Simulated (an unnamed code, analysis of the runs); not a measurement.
# Scatterers in a linear La chain, part 4 of 4

Aim: how strongly do single defects scatter electrons in this chain?

unnamed code; DFT RPBE, plane waves, PAW; relaxation of a chain's period (the session's first sound run).

So far, transmission at the energy nearest the Fermi level, one spin: step 6 (the open system, 12 atoms, defect one La replaced by N) 0.754.

**8. Relaxing the junction, 14 atoms, defect HH set into the chain**

This step: DFT RPBE, plane waves, PAW; relaxation of a junction in a chain, ends held (unnamed code).

System of this step: linear La chain, HH set into the chain. The cell holds 14 atoms: 12 La and 2 H. Cell: a = 7.500 Å, b = 7.500 Å, c = 37.604 Å, α = 90.0°, β = 90.0°, γ = 90.0°. Regions: held atoms, 8 atoms (8 La); free atoms, 6 atoms (4 La and 2 H). Vacuum lies along a and b. The structure's axis is c.

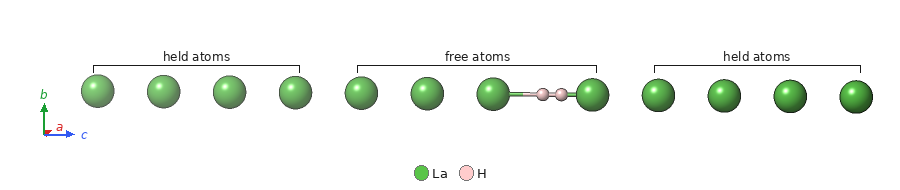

The cell of this step (lanthanum green, hydrogen pink).

6 atoms at the defect are free to relax, while 8 stay where the perfect chain has them, so that the ends still repeat as a lead.

Input file input.yaml:

```yaml
crystal:
  lattice:
    - [7.5, 0.0, 0.0]
    - [0.0, 7.5, 0.0]
    - [0.0, 0.0, 37.6041308294]
  atoms:
    - { symbol: La, position: [0.5, 0.5, 0.0] }
    - { symbol: La, position: [0.5, 0.5, 0.07996092] }
    - { symbol: La, position: [0.5, 0.5, 0.15992184] }
    - { symbol: La, position: [0.5, 0.5, 0.23988276] }
    - { symbol: La, position: [0.5, 0.5, 0.319843681] }
    - { symbol: La, position: [0.5, 0.5, 0.399804601] }
    - { symbol: La, position: [0.5, 0.5, 0.479765521] }
    - { symbol: La, position: [0.5, 0.5, 0.600195399] }
    - { symbol: La, position: [0.5, 0.5, 0.680156319] }
    - { symbol: La, position: [0.5, 0.5, 0.76011724] }
    - { symbol: La, position: [0.5, 0.5, 0.84007816] }
    - { symbol: La, position: [0.5, 0.5, 0.92003908] }
    - { symbol: H, position: [0.5, 0.5, 0.539891894] }
    - { symbol: H, position: [0.5, 0.5, 0.562495794] }
kpoints:
  mp_grid: { grid: [1, 1, 2] }
scf:
  occupations: { method: fermi_dirac, width: 0.05 }
hamiltonian:
  xc: rpbe
relax:
  constraints: [{ sites: [0, 1, 2, 3, 8, 9, 10, 11] }]
  f_tol: 0.03
  max_steps: 40
```

Run with:

```sh
> dft run input.yaml --threads 4 --pin off --max-ram 8192MiB --backend cpu --events-out ev --progress --plain --runs-dir out
```

Numbers of over 12 decimals in the logs are rounded to 6 here.

Output:

```text
[...]
Crystal: 14 atoms, lattice volume = 2115.232 Å³
Basis set: ecut = 420 eV, 41453 PW (Γ), exchange–correlation on 108×108×512 points (8 copies of the dense FFT grid, shifted against one another)
Bands: 81, of which v1, the nominal top of the filled ones, is band 67 counted from 1 (66 counted from 0)
Symmetry: 8 space group operations
[...]
k-points: 2
[...]
SCF iter   1: F=—  HF=-75125.782219 eV  |F-HF|=—  |Δ(HF+E_count)|=         —  Δρ=1.92e-2  dr2=3.79e2  ethr=1.77e-3  ⟨swp⟩=6.5  Hψ=895  notcnv=0
[...]
SCF iter  14: F=-75121.803435 eV  HF=-75121.803440 eV  |F-HF|=5.08e-6  |Δ(HF+E_count)|=   2.81e-6  Δρ=8.65e-6  dr2=8.01e-6  ethr=1.68e-8  ⟨swp⟩=7.0  Hψ=671  notcnv=0
SCF 1 converged in 14 iterations: F = -75121.803435 eV  dr2 = 8.01e-6
[...]
relax step   1: F+E_penalty+E_count = -75121.80343521 eV  Δ(F+E_penalty+E_count) = +0.000e0 eV  max|allowed force component| = 1.242e1 eV/Å  Δτ_max = 0.0000 Å  (14 SCF iters, dr2 threshold 2.25e-5 eV, accepted)
[...]
SCF iter   9: F=-75124.107486 eV  HF=-75124.107497 eV  |F-HF|=1.09e-5  |Δ(HF+E_count)|=   1.22e-5  Δρ=1.93e-5  dr2=2.17e-5  ethr=7.46e-8  ⟨swp⟩=5.0  Hψ=603  notcnv=0
SCF 2 converged in 9 iterations: F = -75124.107486 eV  dr2 = 2.17e-5
relax step   2: F+E_penalty+E_count = -75124.10748647 eV  Δ(F+E_penalty+E_count) = -2.304e0 eV  max|allowed force component| = 4.457e0 eV/Å  Δτ_max = 0.1959 Å  (9 SCF iters, dr2 threshold 1.00e-4 eV, accepted)
SCF iter   1: F=—  HF=-75125.133721 eV  |F-HF|=—  |Δ(HF+E_count)|=         —  Δρ=6.58e-3  dr2=5.64e0  ethr=3.10e-3  ⟨swp⟩=8.5  Hψ=548  notcnv=0
[...]
SCF iter   9: F=-75124.808845 eV  HF=-75124.808865 eV  |F-HF|=1.92e-5  |Δ(HF+E_count)|=   1.32e-5  Δρ=1.24e-5  dr2=2.50e-5  ethr=4.55e-8  ⟨swp⟩=5.0  Hψ=578  notcnv=0
SCF 3 converged in 9 iterations: F = -75124.808845 eV  dr2 = 2.50e-5
relax step   3: F+E_penalty+E_count = -75124.80884541 eV  Δ(F+E_penalty+E_count) = -7.014e-1 eV  max|allowed force component| = 2.173e0 eV/Å  Δτ_max = 0.2000 Å  (9 SCF iters, dr2 threshold 1.00e-4 eV, accepted)
[...]
relax step   4: F+E_penalty+E_count = -75125.11477214 eV  Δ(F+E_penalty+E_count) = -3.059e-1 eV  max|allowed force component| = 5.425e-1 eV/Å  Δτ_max = 0.1941 Å  (9 SCF iters, dr2 threshold 1.00e-4 eV, accepted)
[...]
relax step   5: F+E_penalty+E_count = -75125.17541536 eV  Δ(F+E_penalty+E_count) = -6.064e-2 eV  max|allowed force component| = 3.364e-1 eV/Å  Δτ_max = 0.1777 Å  (10 SCF iters, dr2 threshold 1.84e-5 eV, accepted)
[...]
relax step   6: F+E_penalty+E_count = -75125.17992341 eV  Δ(F+E_penalty+E_count) = -4.508e-3 eV  max|allowed force component| = 8.350e-2 eV/Å  Δτ_max = 0.0161 Å  (7 SCF iters, dr2 threshold 7.07e-6 eV, accepted)
SCF iter   1: F=—  HF=-75125.180854 eV  |F-HF|=—  |Δ(HF+E_count)|=         —  Δρ=1.92e-4  dr2=2.66e-3  ethr=7.97e-5  ⟨swp⟩=2.0  Hψ=206  notcnv=0
[...]
SCF iter   8: F=-75125.180314 eV  HF=-75125.180314 eV  |F-HF|=5.94e-8  |Δ(HF+E_count)|=   5.44e-8  Δρ=1.02e-6  dr2=8.92e-8  ethr=7.46e-11  ⟨swp⟩=5.5  Hψ=697  notcnv=0
SCF 7 converged in 8 iterations: F = -75125.180314 eV  dr2 = 8.92e-8
relax step   7: F+E_penalty+E_count = -75125.18031358 eV  Δ(F+E_penalty+E_count) = -3.902e-4 eV  max|allowed force component| = 2.202e-2 eV/Å  Δτ_max = 0.0056 Å  (8 SCF iters, accepted)
SCF converged after 8 iterations
Free energy (F): -75125.180314 eV
[...]
Internal energy: -75125.002545 eV  (E = F + TS)
E sigma→0 (E₀):  -75125.091429 eV
Entropy (-TS):   -0.177768 eV (-12.698 meV/atom)
Fermi energy:    0.129216 eV
[...]
--- Forces (eV/Å), atoms counted from 1 ---
  atom   1  La    -0.00000000     0.00000000     0.23453499
  atom   2  La     0.00000000     0.00000000    -0.19881381
  atom   3  La     0.00000000     0.00000000    -0.03251570
  atom   4  La    -0.00000000     0.00000000    -0.49880420
  atom   5  La     0.00000000     0.00000000     0.00492834
  atom   6  La    -0.00000000     0.00000000    -0.00988268
  atom   7  La     0.00000000     0.00000000     0.00314074
  atom   8  La     0.00000000     0.00000000    -0.00395191
  atom   9  La     0.00000000     0.00000000     0.21371188
  atom  10  La     0.00000000     0.00000000     0.40229392
  atom  11  La     0.00000000     0.00000000     0.11766877
  atom  12  La     0.00000000     0.00000000    -0.23152628
  atom  13  H     -0.00000000     0.00000000    -0.02201608
  atom  14  H     -0.00000000     0.00000000     0.02097300
  max |Σ_I F_I| component: 2.59e-4 eV/Å
--- Relaxed structure (7 steps of the walk, 7 accepted, 0 SCFs on fresh bases) ---
  F+E_penalty+E_count = -75125.18031358 eV   max|allowed force component| = 2.202e-2 eV/Å
  atoms:
    - { symbol: La, position: [0.5, 0.5, 0.0] }
    - { symbol: La, position: [0.5, 0.5, 0.079961] }
    - { symbol: La, position: [0.5, 0.5, 0.159922] }
    - { symbol: La, position: [0.5, 0.5, 0.239883] }
    - { symbol: La, position: [0.5, 0.5, 0.314444] }
    - { symbol: La, position: [0.5, 0.5, 0.393484] }
    - { symbol: La, position: [0.5, 0.5, 0.465113] }
    - { symbol: La, position: [0.5, 0.5, 0.608499] }
    - { symbol: La, position: [0.5, 0.5, 0.680156] }
    - { symbol: La, position: [0.5, 0.5, 0.760117] }
    - { symbol: La, position: [0.5, 0.5, 0.840078] }
    - { symbol: La, position: [0.5, 0.5, 0.920039] }
    - { symbol: H, position: [0.5, 0.5, 0.525445] }
    - { symbol: H, position: [0.5, 0.5, 0.547888] }
```

Run time: 63 s. Hardware: 4 threads of Arm Neoverse V2, shared host; peak memory 2.8 GiB.

Step by step:

```tsv
step	energy less that of the first step (eV)	largest force component (eV/Å)
1	0.0000	12.4235
2	-2.3041	4.4568
3	-3.0054	2.1732
4	-3.3113	0.5425
5	-3.3720	0.3364
6	-3.3765	0.0835
7	-3.3769	0.0220
```

Forces are held to the 8 operations that the run works with; a distortion that breaks them can't arise in this run.

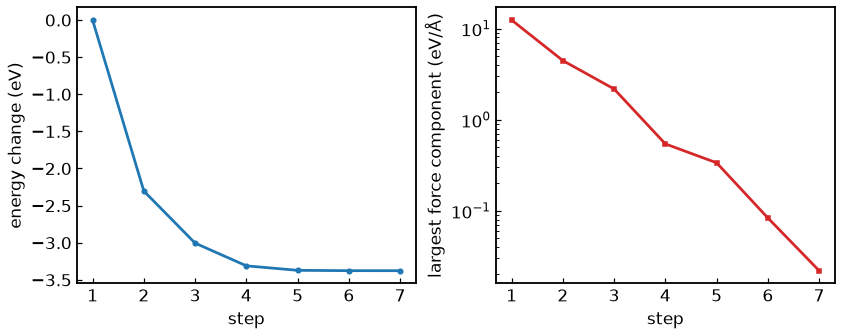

Energy and largest force along the relaxation.

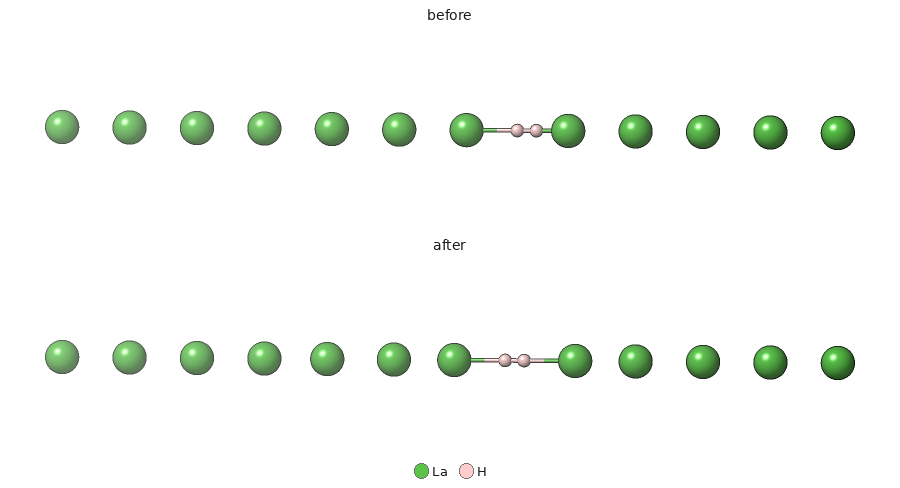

Before and after, at one scale.

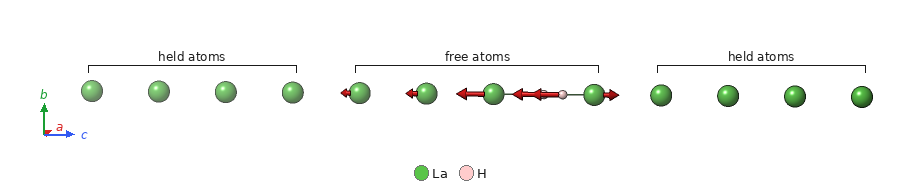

Displacements in the relaxation, exaggerated; the longest in the cell stands for 0.55 Å.

The atoms that moved most (Å):

```tsv
atom	dx	dy	dz	length
La7	0.000	0.000	-0.551	0.551
H14	0.000	0.000	-0.549	0.549
H13	0.000	0.000	-0.543	0.543
La8	0.000	0.000	0.312	0.312
La6	0.000	0.000	-0.238	0.238
La5	0.000	0.000	-0.203	0.203
```

This step gave:

| Item | Value |
| --- | --- |
| energy at zero smearing | -75125.0914 eV |

The largest force component on a free atom ends at 0.022 eV/Å, under the limit of 0.03. The first H ends nearest to La at 2.27 Å. 1 atom of the wire itself, hydrogen apart, moved by over 0.45 Å, up to 0.55 Å.

**9. The open system, 14 atoms, defect HH set into the chain**

This step: DFT RPBE, plane waves, PAW; transmission of a junction in a chain (unnamed code).

The transmission is computed for this geometry in the same way.

Input file input.yaml:

```yaml
crystal:
  lattice:
    - [7.5, 0.0, 0.0]
    - [0.0, 7.5, 0.0]
    - [0.0, 0.0, 37.6041308294]
  atoms:
    - { symbol: La, position: [0.5, 0.5, 0.0] }
    - { symbol: La, position: [0.5, 0.5, 0.07996092] }
    - { symbol: La, position: [0.5, 0.5, 0.15992184] }
    - { symbol: La, position: [0.5, 0.5, 0.23988276] }
    - { symbol: La, position: [0.5, 0.5, 0.3144441993] }
    - { symbol: La, position: [0.5, 0.5, 0.3934841596] }
    - { symbol: La, position: [0.5, 0.5, 0.4651134936] }
    - { symbol: La, position: [0.5, 0.5, 0.608498813] }
    - { symbol: La, position: [0.5, 0.5, 0.680156319] }
    - { symbol: La, position: [0.5, 0.5, 0.76011724] }
    - { symbol: La, position: [0.5, 0.5, 0.84007816] }
    - { symbol: La, position: [0.5, 0.5, 0.92003908] }
    - { symbol: H, position: [0.5, 0.5, 0.5254449787] }
    - { symbol: H, position: [0.5, 0.5, 0.5478884002] }
kpoints:
  mp_grid: { grid: [1, 1, 4] }
scf:
  occupations: { method: fermi_dirac, width: 0.05 }
hamiltonian:
  xc: rpbe
output:
  transmission:
    e_range: [-2, 2]
    de: 0.035
    kmesh: [1, 1]
    reduced_basis: true
    leads: [[11, 0]]
  dos: { projected: true, e_range: [-4, 3] }
  write_potential: true
  write_density: true
  volumetric_format: npy
```

Output:

```text
[...]
Crystal: 14 atoms, lattice volume = 2115.232 Å³
Basis set: ecut = 420 eV, 41453 PW (Γ)
Bands: 81, of which v1, the nominal top of the filled ones, is band 67 counted from 1 (66 counted from 0)
Symmetry: 8 space group operations
[...]
k-points: 3 of 4 (time reversal used)
[...]
SCF iter   1: F=—  HF=-75126.158540 eV  |F-HF|=—  |Δ(HF+E_count)|=         —  Δρ=1.13e-2  dr2=8.43e1  ethr=1.77e-3  ⟨swp⟩=8.3  Hψ=1304  notcnv=0
[...]
SCF iter  15: F=-75125.166541 eV  HF=-75125.166541 eV  |F-HF|=5.48e-8  |Δ(HF+E_count)|=   4.80e-8  Δρ=9.21e-7  dr2=7.85e-8  ethr=7.46e-11  ⟨swp⟩=22.3  Hψ=1195  notcnv=0
SCF 1 converged in 15 iterations: F = -75125.166541 eV  dr2 = 7.85e-8
[...]
transmission: 47 of 282 steps passed
transmission: 94 of 282 steps passed
[...]
transmission: 282 of 282 steps passed
[...]
SCF converged after 15 iterations
Free energy (F): -75125.166541 eV
[...]
Internal energy: -75124.972019 eV  (E = F + TS)
E sigma→0 (E₀):  -75125.069280 eV
Entropy (-TS):   -0.194521 eV (-13.894 meV/atom)
Fermi energy:    0.132439 eV
[...]
--- Band table (eV) ---
  k-point 0: bands = [... 63 lower, -0.1660, 0.0135, 0.0135, 0.0859, 0.3472, 0.3477, 0.3477, 0.3932, ... 10 higher]
  k-point 1: bands = [... 63 lower, -0.1273, 0.0301, 0.0301, 0.0668, 0.1593, 0.3315, 0.3315, 0.4175, ... 10 higher]
  k-point 2: bands = [... 63 lower, -0.0345, -0.0108, 0.0468, 0.0468, 0.0550, 0.3149, 0.3149, 0.4352, ... 10 higher]
--- Transmission ---
  basis      : 497 plane waves across, 47 finite elements along
  points     : 1, standing for a mesh of 1 x 1
[...]
filled         : 10.2 meV under the level at which it is neutral
    channels       : 4.000000e0 a spin
[...]
junction   : crystal 0 to crystal 0, 1.50 to 36.10 Å
    transmission   : 1.087806e0 a spin
[...]
conductance    : 1.4964e14 S/m² at 300 K (1.4962e14 on every other energy)
[...]
resistance     : 4.8676e-3 Ω µm² beyond half of each lead's own
```

Run time: 2.1 min. Hardware: 4 threads; peak memory 2.7 GiB; 7.7 min of CPU time.

This step gave:

| Quantity | Value |
| --- | --- |
| energy at zero smearing | -75125.0693 eV |
| transmission at the energy nearest the Fermi level, one spin | 1.088 |
| step of the lead's Hamiltonian | 13.2 meV |
| conductance of the junction | 1.086 G₀ |

Table of transmission, one spin by energy, zero at the Fermi level:

```tsv
energy (eV)	transmission, one spin
-2.000	0
-1.790	0
-1.615	0
-1.405	0
-1.195	0
-0.985	0.00767
-0.810	0.0558
-0.600	0.253
-0.390	0.998
-0.215	1.12
-0.005	1.09
0.205	1.04
0.415	1.07
0.590	1.10
0.800	1.29
0.940	1.43
1.010	0.849
1.115	0.944
1.185	0.574
1.255	0.976
1.395	0.710
1.605	0.353
1.815	0.243
```

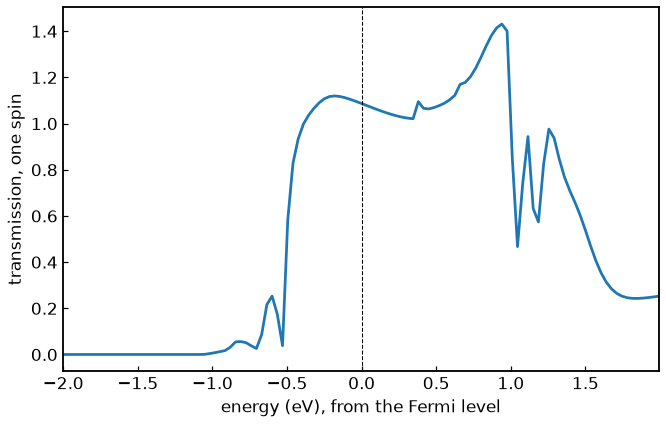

Transmission, one spin, plotted against energy.

The open channels of the lead, one spin by energy, zero at the Fermi level:

```tsv
energy (eV)	open channels of the lead, one spin
-1.195	0
-0.985	1
-0.810	3
-0.600	3
-0.390	4
-0.215	4
-0.005	4
0.205	4
0.415	5
0.590	5
0.800	6
1.010	3
1.185	1
1.395	1
1.605	1
1.815	3
```

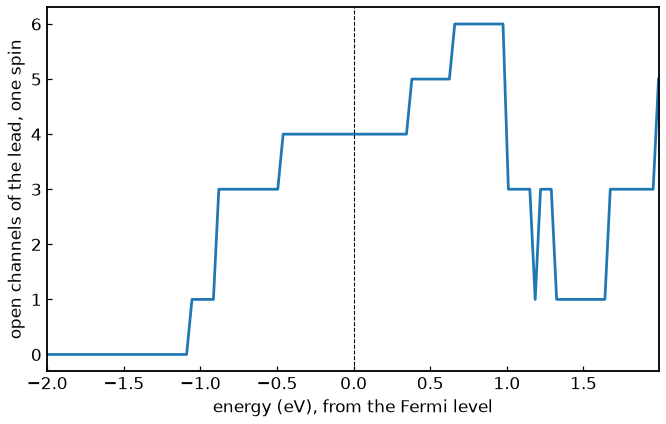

Open channels of the lead, one spin against energy.

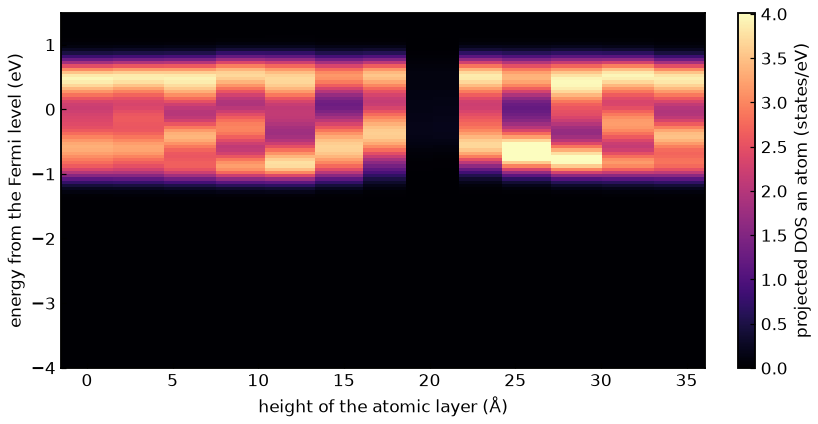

Projected DOS an atom over height of the atomic layer and energy from the Fermi level. Layers: La La La La La La La H H La La La La La (hydrogen named only where alone); broadened by a Gaussian of 0.15 eV, since few k-points sample the long cell.

The conductance is 1.09 G₀, with 4 channels a spin open in the lead. The lead's Hamiltonian steps by 13.2 meV, which the program lets pass, though it counts in the error estimate.

**10. Conductance and thermopower from T(E), 14 atoms**

This step: Landauer integrals over the computed T(E), interpolated linearly between its energies (analysis of the runs above).

This step gave:

| Quantity | Value |
| --- | --- |
| conductance at 300 K, interpolated from T(E) | 1.086 G₀ |
| thermopower at 300 K | 1.611 μV/K |
| Lorenz number over L0 | 0.9984 |

T(E) held rigid; rough near sharp steps of T(E). Table of conductance at 300 K by shift of the leads' level:

```tsv
shift of the leads' level (eV)	conductance at 300 K (G₀)
-1.0	0.00690
-0.8	0.0495
-0.6	0.200
-0.4	0.946
-0.2	1.11
0.0	1.09
0.2	1.04
0.4	1.07
0.6	1.12
0.8	1.29
1.0	1.02
1.2	0.750
1.4	0.706
1.6	0.371
```

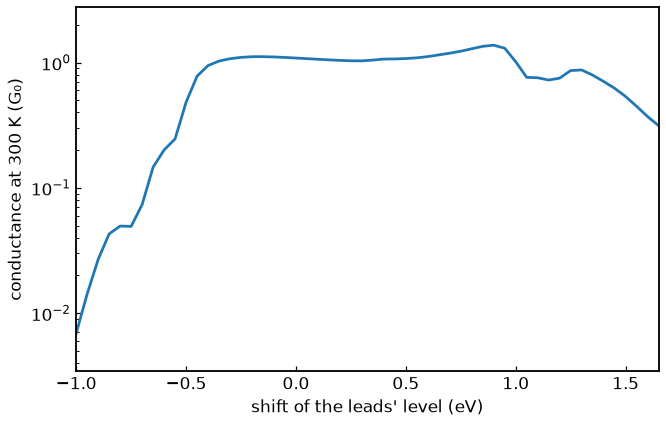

Conductance at 300 K against shift of the leads' level.

T(E) held rigid; rough near sharp steps of T(E). Table of thermopower at 300 K by shift of the leads' level:

```tsv
shift of the leads' level (eV)	thermopower at 300 K (μV/K)
-1.00	-126
-0.75	-29.9
-0.50	-86.1
-0.25	-2.71
0.00	1.61
0.25	0.664
0.50	-1.53
0.75	-5.98
1.00	42.2
1.25	-10.8
1.50	24.1
```

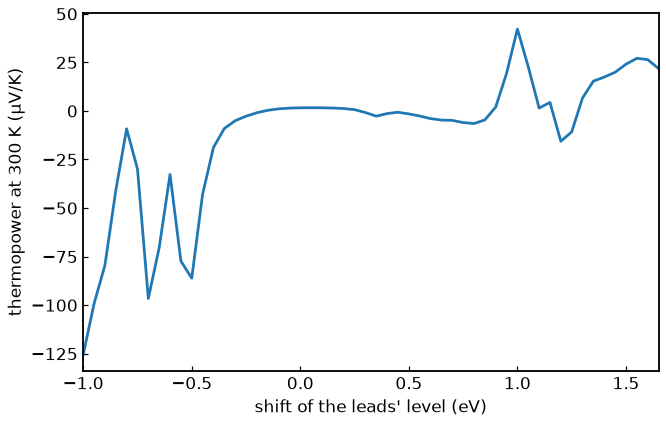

Thermopower at 300 K, plotted against shift of the leads' level.

The two levels move by half the bias each and T(E) is held rigid. Table of current from the zero-bias T(E) by bias:

```tsv
bias (V)	current from the zero-bias T(E) (μA)
0.000	0
0.100	8.42
0.200	16.8
0.300	25.2
0.400	33.6
0.500	41.9
0.600	50.1
0.700	58.2
0.800	66.1
0.900	73.7
1.000	80.3
1.100	85.8
1.200	90.9
1.300	96.0
1.400	101
1.500	106
1.600	111
1.700	116
1.800	122
1.900	127
2.000	132
```

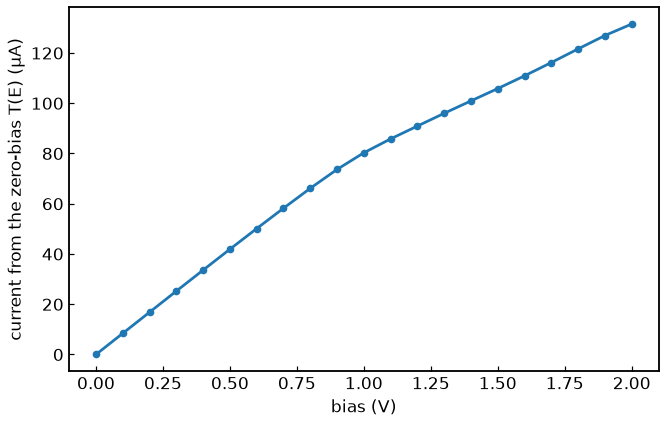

Current from the zero-bias T(E) against bias.

The thermopower is 1.61 μV/K. The Lorenz ratio is 1.00, where the Wiedemann-Franz law gives 1. Moving the level by up to 0.1 eV either way gives 1.1 to 1.7 μV/K.

**11. Outcome**

* conductance of the perfect wire: 4.00 G₀
* conductance, one La replaced by N: 0.757 G₀
* thermopower, one La replaced by N: -3.24 μV/K
* conductance, HH set into the chain: 1.09 G₀
* thermopower, HH set into the chain: 1.61 μV/K

The lowest conductance comes with one La replaced by N (0.757 G₀) and the highest with HH set into the chain (1.09 G₀). With one La replaced by N, 19 % of the conductance of that run's own lead (4.00 G₀) is left, so it blocks most of the current. With HH set into the chain, 27 % of the conductance of that run's own lead (4.00 G₀) is left. Transport is coherent and elastic here: the atoms are frozen, so scattering by vibrations plays no part. The free region is short: held atoms still bear up to 1.1 eV/Å after a relaxation, and in that cell it isn't centred on the defect. Spin-orbit coupling is left out, which matters for the bands of heavy atoms. In 1 run the program finds the step of the lead's Hamiltonian too large, so longer leads may change the transmission. The lead's cell of one atom keeps the chain straight and evenly spaced; a zigzag or dimerised form may lie lower.

[Logs are printed without paths, hosts, clocks, repeated set-up lines and the standing remarks that a program may print on its own settings, such as how far it seeks lower states.]

[Hosts, paths, dates, database ids (printed as entryN), source tags and the programs' standing remarks are cut or masked in the printed files.]
